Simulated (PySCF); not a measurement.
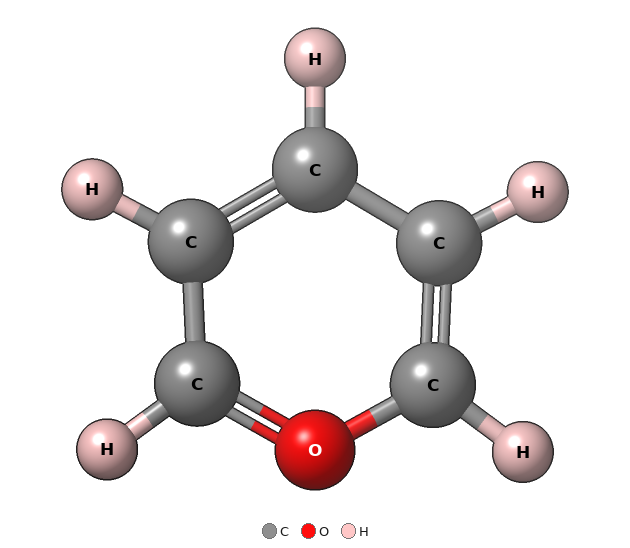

Orthographic view. Atoms fade into the background with distance from the viewer. The species has charge +1 and is a spin singlet. The geometry was computed by an optimisation with GFN2-xTB. No frequency run is at hand to confirm it as a minimum.

### Give the standard InChI.

InChI=1S/C5H5O/c1-2-4-6-5-3-1/h1-5H/q+1

The PBE0/pcSseg-1 NMR shielding run behind this (11 atoms in its input) took 10 s (wall time) on one thread (processor not recorded).
